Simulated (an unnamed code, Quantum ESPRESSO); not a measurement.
# Evanescent states of TiO2, fluorite type, lattice constant set to 4.588 Å, part 3 of 3

Wanted: the complex band structure of TiO2, fluorite type, lattice constant set to 4.588 Å, as for a tunnel barrier.

Quantum ESPRESSO 7.5; plane-wave DFT, PBE, GBRV ultrasoft pseudopotentials; cross-check by the unnamed code with PAW datasets.

So far. Step 2 (Self-consistent run): The run needed 14 iterations to bring the estimated error under 1e-09 Ry.

The structure was built from a prototype and need not be the compound's stable phase.

## (4) Complex band structure, with nz1 = 1

Level of this step: complex band structure by pwcond; plane-wave DFT, PBE, GBRV ultrasoft pseudopotentials (Quantum ESPRESSO).

How much does a setting matter? One run is repeated with a change.

cbs.w.in

```
&inputcond
  outdir = './out'
  prefixl = 'scf'
  band_file = 'cbs.w'
  ikind = 0
  ewind = 4.0
  epsproj = 1e-05
  nz1 = 1
  energy0 = 6.9
  denergy = -0.23
/
4
  0.00000000 0.00000000 1.00000000
  0.50000000 0.00000000 1.00000000
  0.50000000 0.50000000 1.00000000
  0.25000000 0.00000000 1.00000000
40
```

On the command line:

```sh
OMP_NUM_THREADS=1 mpirun -n 2 pwcond.x -in cbs.w.in > cbs.w.out
```

Numbers of over 12 decimals in the logs are rounded to 6 here.

Log:

```text
[banner, memory and clock lines left out]
Program PWCOND v.7.5 starts
[citation notice left out]

[...]
./out/scf.save/

[...]
negative rho (up, down):  2.403E-03 0.000E+00
     Reading collected, re-writing distributed wavefunctions

===== INPUT FILE containing the left lead =====

     GEOMETRY:

     lattice parameter (alat)  =       6.1307  a.u.
     the volume                =     325.8643 (a.u.)^3
     the cross section         =      37.5850 (a.u.)^2
     l of the unit cell        =       1.4142 (alat)
     number of atoms/cell      =            6
     number of atomic types    =            2

     crystal axes: (cart. coord. in units of alat)
               a(1) = (  1.0000  0.0000  0.0000 )
               a(2) = (  0.0000  1.0000  0.0000 )
               a(3) = (  0.0000  0.0000  1.4142 )

   Cartesian axes

     site n.     atom                  positions (alat units)
          1        Ti     tau(  1)=(  0.0000  0.0000  1.4142  )
          2        O      tau(  2)=(  0.5000  0.0000  0.3536  )
          3        O      tau(  3)=(  0.0000  0.5000  0.3536  )
          4        Ti     tau(  4)=(  0.5000  0.5000  0.7071  )
          5        O      tau(  5)=(  0.5000  0.0000  1.0607  )
          6        O      tau(  6)=(  0.0000  0.5000  1.0607  )

     nr1s                      =           25
     nr2s                      =           25
     nr3s                      =           36
     nr1sx                     =           25
     nr2sx                     =           25
     nr3sx                     =           36
     nr1                       =           27
     nr2                       =           27
     nr3                       =           40
     nr1x                      =           27
     nr2x                      =           27
     nr3x                      =           40

 _______________________________
  Radii of nonlocal spheres:

     type       ibeta     ang. mom.          radius (alat units)
       Ti         1         0                    0.2983
       Ti         2         0                    0.2983
       Ti         3         1                    0.2983
       Ti         4         1                    0.2983
       Ti         5         2                    0.2983
       Ti         6         2                    0.2983
       O          1         0                    0.2044
       O          2         0                    0.2044
       O          3         1                    0.2044
       O          4         1                    0.2044
       O          5         2                    0.2044
----- General information -----

----- Complex band structure calculation -----

     nrx                       =           25
     nry                       =           25
     nz1                       =            1

     energy0               =         6.9E+00
     denergy               =        -2.3E-01
     nenergy               =         40
     ecut2d                =         4.0E+01
     ewind                 =         4.0E+00
     epsproj               =         1.0E-05

     number of k_|| points=    4
                       cryst. coord.
        k(    1) = (   0.0000000   0.0000000), wk =   0.2500000
        k(    2) = (   0.5000000   0.0000000), wk =   0.2500000
        k(    3) = (   0.5000000   0.5000000), wk =   0.2500000
        k(    4) = (   0.2500000   0.0000000), wk =   0.2500000
----- Information about left lead -----

     nocros                   =           18
     noins                    =           70
     norb                     =          106
     norbf                    =          106
     nrz                      =           36

      iorb      type   ibeta   ang. mom.   m       position (alat)
        1        1       1        0        1   taunew(   1)=(  0.0000  0.0000  0.0000)
        2        1       2        0        1   taunew(   2)=(  0.0000  0.0000  0.0000)
[...]
106        1       6        2        5   taunew( 106)=(  0.0000  0.0000  1.4142)
 ngper, shell number =          121          20
 ngper, n2d =          121         111
---  E-Ef =    6.9000000  k =    0.0000000   0.0000000
---  ie =          1  ik =          1
 Nchannels of the left tip =            0
 Right moving states:
   k1(2pi/a)   k2(2pi/a)   E-Ef (eV)
 Left moving states:
   k1(2pi/a)   k2(2pi/a)   E-Ef (eV)

---  E-Ef =    6.6700000  k =    0.0000000   0.0000000
---  ie =          2  ik =          1
 Nchannels of the left tip =            0
 Right moving states:
   k1(2pi/a)   k2(2pi/a)   E-Ef (eV)
 Left moving states:
   k1(2pi/a)   k2(2pi/a)   E-Ef (eV)
[... further energies and points left out ...]
---  E-Ef =   -1.8400000  k =    0.2500000   0.0000000
---  ie =         39  ik =          4
 Nchannels of the left tip =            2
 Right moving states:
   k1(2pi/a)   k2(2pi/a)   E-Ef (eV)
  -0.1956530   0.0000000  -1.8400000
  -0.2704999  -0.0000000  -1.8400000
 Left moving states:
   k1(2pi/a)   k2(2pi/a)   E-Ef (eV)
   0.1956529   0.0000000  -1.8400000
   0.2704999   0.0000000  -1.8400000

---  E-Ef =   -2.0700000  k =    0.2500000   0.0000000
---  ie =         40  ik =          4
 Nchannels of the left tip =            6
 Right moving states:
   k1(2pi/a)   k2(2pi/a)   E-Ef (eV)
  -0.2251213  -0.0000000  -2.0700000
   0.2531101  -0.0000000  -2.0700000
  -0.2854235  -0.0000000  -2.0700000
   0.3539972  -0.0000000  -2.0700000
   0.4369371   0.0000000  -2.0700000
  -0.4614172  -0.0000000  -2.0700000
 Left moving states:
   k1(2pi/a)   k2(2pi/a)   E-Ef (eV)
   0.2251213   0.0000000  -2.0700000
  -0.2531093  -0.0000000  -2.0700000
   0.2854231   0.0000000  -2.0700000
  -0.3539972  -0.0000000  -2.0700000
  -0.4369371  -0.0000000  -2.0700000
   0.4614168   0.0000000  -2.0700000

[...]
```

Hardware: 2 MPI ranks of AMD EPYC 7R43, shared host.

The changed values were drawn from a wide range, not chosen for quality; the comparison shows what they did here together.

Beside the run it was changed from:

```tsv
quantity	this run	unchanged run	difference
peak of the smallest κ at the zone centre (Å⁻¹)	0.18	0.167	0.013
peak of the smallest κ at (1/2, 0) (Å⁻¹)	0.415	0.412	0.0030
peak of the smallest κ at (1/2, 1/2) (Å⁻¹)	0.505	0.519	-0.014
```

The physical values in this table move by up to 7.8 %.

## (5) The same in the unnamed code

A second code with its own PAW datasets, on the same atoms.

Level of this step: plane-wave DFT, PBE, unnamed-code PAW (unnamed code).

input.yaml

```yaml
crystal:
  lattice:
    - [3.2442059121, 0.0, 0.0]
    - [0.0, 3.2442059121, 0.0]
    - [0.0, 0.0, 4.588]
  atoms:
    - { symbol: Ti, position: [0.0, 0.0, 0.0] }
    - { symbol: O, position: [0.5, 0.0, 0.25] }
    - { symbol: O, position: [0.0, 0.5, 0.25] }
    - { symbol: Ti, position: [0.5, 0.5, 0.5] }
    - { symbol: O, position: [0.5, 0.0, 0.75] }
    - { symbol: O, position: [0.0, 0.5, 0.75] }
kpoints:
  mp_grid: { grid: [8, 8, 6] }
hamiltonian:
  xc: pbe
scf:
  occupations: { method: fixed }
  convergence: { dr2_threshold: 1.0e-09 }
output:
  transmission:
    leads: [[0, 0]]
    kpoints: [[0, 0], [0.5, 0], [0.5, 0.5], [0.25, 0]]
    e_range: [-2.07, 6.9]
    de: 0.23
```

On the command line:

```sh
dft run input.yaml --threads 2 --pin off --max-ram 4096MiB --backend cpu --events-out ev --progress --plain --runs-dir out
```

Log:

```text
Engine: dft, x86_64-unknown-linux-gnu
Pseudopotentials: kind: paw
Pseudopotential: Ti, paw, valence charge 12, recommended cutoff 420 eV (normal), Ti.paw
Pseudopotential: O, paw, valence charge 6, recommended cutoff 420 eV (normal), O.paw
Functional definition: PBE
  parameter kappa = 0.804
  parameter beta = 0.066725
  exchange = pbe_x(kappa = kappa, mu = beta*pi^2/3)
  correlation = pbe_c(beta = beta)
Crystal: 6 atoms, lattice volume = 48.288 Å³
Basis set: ecut = 420 eV, 927 PW (Γ)
Bands: 30, of which v1, the nominal top of the filled ones, is band 24 counted from 1 (23 counted from 0)
Symmetry: 32 space group operations
Space group: Fm-3m (ITA 225), of the structure as read, at distance tolerance 3.6e-5 Å
k-points: 60 of 384
Non-local potential: Ti, projectors of the file, l = 0: 3, l = 1: 2, l = 2: 3, l = 3: 1
Non-local potential: O, projectors of the file, l = 0: 2, l = 1: 2, l = 2: 1
PAW form: soft (Blöchl's): semilocal exchange-correlation on the pseudo side does not see the compensation charge
PAW one-centre angular grid: Ti, 590 points (default); XC on 64 Gauss nodes
PAW one-centre angular grid: O, 110 points (default); XC on 64 Gauss nodes
Initial density: superposition of atomic densities (neutral atoms: chi_scale 0, normalization atom), corrected by the library's trained network
Initial wavefunctions: pseudopotential atomic-orbital guess
Functional: x = pbe(κ = 0.804, μ = 0.219515), c = pbe(β = 0.066725)
SCF iter   1: F=—  HF=-7274.501240 eV  |F-HF|=—  |Δ(HF+E_count)|=         —  Δρ=8.67e-3  dr2=3.01e-2  ethr=1.77e-3  ⟨swp⟩=4.0  Hψ=6780  notcnv=0  defer=145
preconditioner: auto → none  [insulator: Δε(μ)=1.339 eV  Ē_g=17.591 eV  n_scr=14 (ndim 8)  ℏωp=35.4 eV  f_vac=0.012  ε∞_Penn≈5.1]
SCF iter   2: F=—  HF=-7274.508753 eV  |F-HF|=—  |Δ(HF+E_count)|=   7.51e-3  Δρ=1.14e-2  dr2=5.42e-2  ethr=6.26e-5  ⟨swp⟩=2.9  Hψ=3551  notcnv=0  defer=232
SCF iter   3: F=—  HF=-7274.498939 eV  |F-HF|=—  |Δ(HF+E_count)|=   9.81e-3  Δρ=2.17e-3  dr2=8.29e-4  ethr=6.26e-5  ⟨swp⟩=2.0  Hψ=2703  notcnv=0  defer=230
SCF iter   4: F=—  HF=-7274.499564 eV  |F-HF|=—  |Δ(HF+E_count)|=   6.25e-4  Δρ=1.38e-4  dr2=2.90e-6  ethr=1.73e-6  ⟨swp⟩=2.0  Hψ=2649  notcnv=0  defer=238
SCF iter   5: F=—  HF=-7274.499570 eV  |F-HF|=—  |Δ(HF+E_count)|=   5.69e-6  Δρ=3.10e-5  dr2=1.48e-7  ethr=6.04e-9  ⟨swp⟩=2.0  Hψ=3067  notcnv=0  defer=120
SCF iter   6: F=—  HF=-7274.499570 eV  |F-HF|=—  |Δ(HF+E_count)|=   1.95e-7  Δρ=5.54e-6  dr2=5.90e-9  ethr=3.09e-10  ⟨swp⟩=2.0  Hψ=3062  notcnv=0  defer=120
SCF iter   7: F=-7274.499570 eV  HF=-7274.499570 eV  |F-HF|=2.45e-10  |Δ(HF+E_count)|=   2.98e-9  Δρ=9.84e-7  dr2=2.26e-10  ethr=2.08e-12  ⟨swp⟩=8.1  Hψ=6374  notcnv=0
SCF 1 converged in 7 iterations: F = -7274.499570 eV  dr2 = 2.26e-10
  greatest PAW one-centre occupation: 0.999 electrons in one spin orbital (limit 2), on the Ti atom at site 3 (counted from 0), in its partial waves of l = 0
transmission: 6 of 24 steps passed
transmission: 12 of 24 steps passed
transmission: 18 of 24 steps passed
transmission: 24 of 24 steps passed
SCF converged after 7 iterations
Free energy (F): -7274.499570 eV
Harris-Foulkes:  -7274.499570 eV  (|F-HF|=2.45e-10)
Internal energy: -7274.499570 eV  (E = F + TS)
E sigma→0 (E₀):  -7274.499570 eV
Fermi energy:    14.735093 eV
--- Per-component energies (eV) ---
  E_band       = -171.096018
  E_kinetic    = 1273.779948
  E_local      = -2356.045563  (includes V_loc(G=0)·N_el)
  E_nonlocal   = 199.416972
  E_hartree    = 912.858080
  E_xc         = -499.948914
  E_vxc        = -634.095662  (∫ρ·V_xc dr)
  E_paw        = -2725.251397  (= ΣΔE_a)
  E_vpaw       = -479.878901  (= ΣTr[D̂ρ^β])
  E_aug_tail   = 0.010858  (compensation charges beyond the density's cutoff)
  E_ewald      = -4079.319555
  E_smearing   = -0.000000  (= −TS)
  E_closure    = -0.000000  (closes the sum)
  Σ components = -7274.499570   (vs F -7274.499570, Δ=0.00e0)
--- Band table (eV; the first three rows and the last of 60) ---
  k-point 0: bands = [... 20 lower, 13.7439, 13.7440, 13.7440, 14.7350, 15.9741, 15.9742, 16.8882, 16.8941, ... 2 higher]
  k-point 1: bands = [... 20 lower, 12.8683, 13.7554, 13.7554, 13.9809, 16.0307, 16.3977, 16.8268, 16.9523, ... 2 higher]
  k-point 2: bands = [... 20 lower, 13.1057, 13.1057, 13.7315, 13.7315, 16.1887, 16.6475, 16.8951, 17.0798, ... 2 higher]
  k-point 59: bands = [... 20 lower, 12.4539, 12.4539, 14.4393, 14.4393, 16.9394, 16.9394, 17.3543, 17.3543, ... 2 higher]
--- Transmission ---
  basis      : 97 plane waves across, 6 finite elements along
  points     : 4, as listed
  energies   : 40 from -2.070000 to 6.900000 eV about the Fermi level, 0.230000 eV apart; the leads are filled to 0.619520 eV, and channels, transmission and decay are at 0.690000 eV
  crystal 0  : O4Ti2, at the sites [0, 0], period 4.5880 Å: whole cells are its period
    offset         : up to 0.0000 Å between an atom of the period and one for which it stands
    channels       : 0.000000e0 a spin
    conductance    : none, the energies end too early or step too widely for 300 K: set another output.transmission.e_range or a lower de, or, where they end at an eighth of basis.ecutwfc, a higher one
    slowest decay  : 0.1670 /Å at (0.0000, 0.0000)
```

The job ended after 12 s (2 threads; peak memory 0.45 GiB).

Read from the output:

```
free energy                                      : -7274.4996 eV
gap by band count                                : 1.239 eV
symmetry operations                              : 32
slowest decay at the grid energy nearest mid-gap : 0.167 Å⁻¹
peak of the smallest κ at the zone centre        : 0.1670 Å⁻¹
peak of the smallest κ at (1/2, 0)               : 0.4119 Å⁻¹
peak of the smallest κ at (1/2, 1/2)             : 0.5196 Å⁻¹
peak of the smallest κ at (1/4, 0)               : 0.2425 Å⁻¹
```

K across = (0, 0) in the cell's reciprocal vectors; values within 0.0025 1/Å of each other count once, columns are sorted by size at each energy, a dash where no further value was kept. Table of Im kz of the slowest decaying states by energy, zero at the highest filled level of the SCF mesh:

```tsv
energy (eV)	decay 1 (Å⁻¹)	decay 2 (Å⁻¹)	decay 3 (Å⁻¹)
-2.07	0.805	1.07	1.32
-1.61	0.690	1.03	1.27
-0.92	0.0575	0.241	0.964
-0.46	0.144	0.483	0.914
0.00	0.00793	0.176	0.567
0.46	0.157	0.179	0.615
1.15	0.0824	0.225	0.280
1.61	0.245	0.528	0.664
2.07	0.238	0.251	0.664
2.76	0.230	0.373	0.602
3.22	0.185	0.505	0.621
3.68	0.0582	0.580	0.648
4.37	0.471	0.600	0.643
4.83	0.267	0.574	0.666
5.29	0.543	0.550	0.678
5.75	0.526	0.682	1.06
6.44	0.484	0.678	0.796
6.90	0.283	0.451	0.621
```

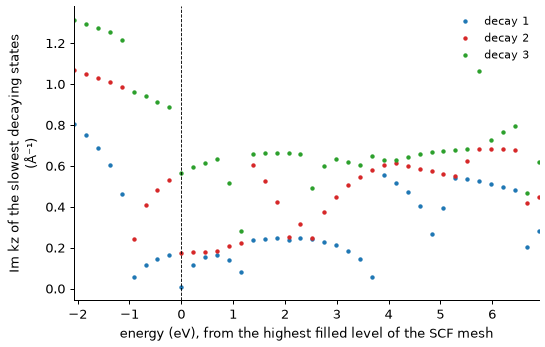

Im kz of the slowest decaying states against energy.

K across = (0, 0) in the cell's reciprocal vectors. The Re kz of states that move upwards by energy, zero at the highest filled level of the SCF mesh:

```tsv
energy (eV)	channel 1 (Å⁻¹)	channel 2 (Å⁻¹)	channel 3 (Å⁻¹)	channel 4 (Å⁻¹)
-2.070	-0.424	-0.259	0.271	0.271
-1.610	-0.360	-0.186	0.465	0.465
-0.920	-0.256	-	-	-
-0.460	-0.173	-	-	-
0.000	-	-	-	-
0.460	-	-	-	-
0.920	-	-	-	-
1.610	0.208	0.620	-	-
2.070	-0.263	0.405	-	-
2.530	-	-	-	-
2.990	-	-	-	-
3.450	-	-	-	-
3.910	0.133	-	-	-
4.600	0.335	-	-	-
5.060	0.464	0.590	0.590	-
5.520	-0.518	-0.518	0.614	-
5.980	-0.552	-0.329	-0.329	-
6.440	-0.0379	-0.0187	-0.0187	-
```

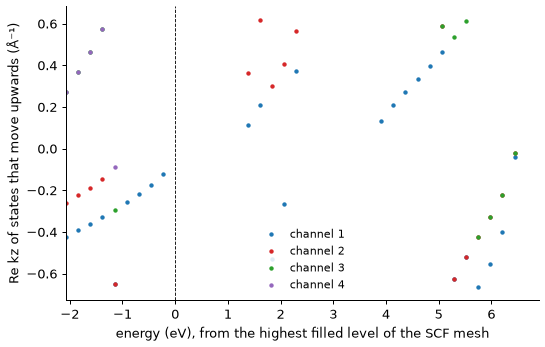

Re kz of states that move upwards, plotted against energy.

K across = (1/2, 0) in the cell's reciprocal vectors; values within 0.0025 1/Å of each other count once, columns are sorted by size at each energy, a dash where no further value was kept. Table of Im kz of the slowest decaying states by energy, zero at the highest filled level of the SCF mesh:

```tsv
energy (eV)	decay 1 (Å⁻¹)	decay 2 (Å⁻¹)	decay 3 (Å⁻¹)
-2.07	0.324	0.427	1.27
-0.92	0.251	0.417	0.588
0.00	0.412	0.436	0.628
0.92	0.331	0.522	0.619
2.07	0.461	0.730	-
2.99	0.261	0.457	0.814
3.91	0.413	0.538	0.860
5.06	0.399	0.693	0.880
5.98	0.105	0.184	0.738
```

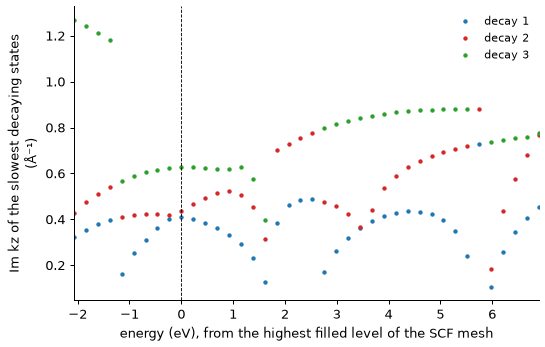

Im kz of the slowest decaying states, plotted against energy.

K across = (1/2, 1/2) in the cell's reciprocal vectors; values within 0.0025 1/Å of each other count once, columns are sorted by size at each energy, a dash where no further value was kept. Table of Im kz of the slowest decaying states by energy, zero at the highest filled level of the SCF mesh:

```tsv
energy (eV)	decay 1 (Å⁻¹)	decay 2 (Å⁻¹)	decay 3 (Å⁻¹)
-2.07	0.313	0.392	0.567
-0.92	0.471	0.583	0.627
0.00	0.0171	0.562	0.816
0.92	0.497	0.583	1.08
2.07	0.173	0.495	0.700
2.99	0.369	0.705	0.864
3.91	0.609	0.635	0.962
5.06	0.178	0.778	0.967
5.98	0.434	0.679	0.907
```

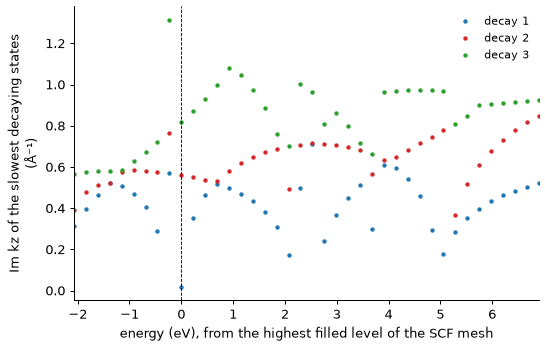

Im kz of the slowest decaying states, plotted against energy.

K across = (1/4, 0) in the cell's reciprocal vectors; values within 0.0025 1/Å of each other count once, columns are sorted by size at each energy, a dash where no further value was kept. Table of Im kz of the slowest decaying states by energy, zero at the highest filled level of the SCF mesh:

```tsv
energy (eV)	decay 1 (Å⁻¹)	decay 2 (Å⁻¹)	decay 3 (Å⁻¹)
-2.07	0.218	0.802	-
-0.92	0.0611	0.409	0.647
0.00	0.194	0.222	0.444
0.92	0.234	0.286	0.388
2.07	0.224	0.584	0.601
2.99	0.378	0.381	0.493
3.91	0.228	0.295	0.481
5.06	0.211	0.714	0.764
5.98	0.0366	0.716	0.788
```

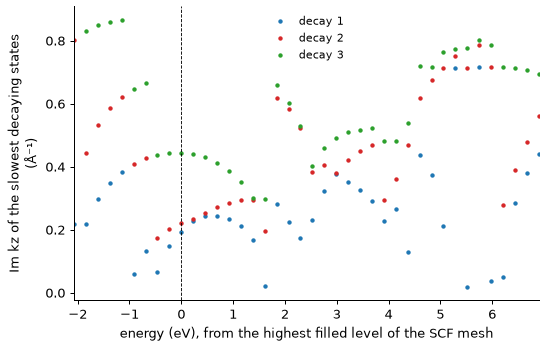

Im kz of the slowest decaying states against energy.

## (6) The arithmetic

T falls as exp(−2κd). With κ = 0.164 1/Å, 10 Å of barrier pass exp(−2 × 0.164 × 10) = 0.038 of that channel, interfaces aside.

## (7) Outcome

```
gap on the SCF mesh                                                  : 1.24 eV
smallest κ at mid-gap among the four k points, at the zone centre    : 0.164 Å⁻¹
peak of the smallest κ in the stop band at the zone centre           : 0.167 Å⁻¹
peak of the smallest κ in the stop band at (1/2, 0)                  : 0.412 Å⁻¹
peak of the smallest κ in the stop band at (1/2, 1/2)                : 0.519 Å⁻¹
peak of the smallest κ in the stop band at (1/4, 0)                  : 0.243 Å⁻¹
energy of the peak at the zone centre, over the highest filled level : 0.69 eV
peak at the zone centre by unnamed                                   : 0.167 Å⁻¹
```

With a gap of 1.24 eV on the mesh, the smallest κ at mid-gap among the four k points, at the zone centre is 0.164 Å⁻¹ (PBE, GBRV ultrasoft). For a barrier with the Fermi level at mid-gap the slowest state found, at the zone centre, loses a factor of ten in probability every 7.0 Å or so. Stop bands away from the zone centre are mostly wider than the gap, so their peaks can lie above the conduction bottom. At the zone centre pwcond's peak is 0.167 and the unnamed code's 0.167 1/Å, 0 % apart. The gap holds only 5 points of the energy grid, so peaks are resolved roughly. The cell is the a/√2 one, turned by 45°, with two primitive cells, so X along [001] folds onto kz = 0. A semilocal gap is too small, often by a third to a half and by more in narrow-gap crystals, so real barriers decay faster.

[Logs are printed without paths, hosts, clocks, repeated set-up lines and the standing remarks that a program may print on its own settings, such as how far it seeks lower states.]

[Hosts, paths, dates, database ids (printed as entryN), source tags and the programs' standing remarks are cut or masked in the printed files.]

[Maps of the electrostatic potential energy from the unnamed code leave out the sawtooth potential of an applied field or a dipole correction, so their vacuum need not be flat; planar profiles and work functions include it.]
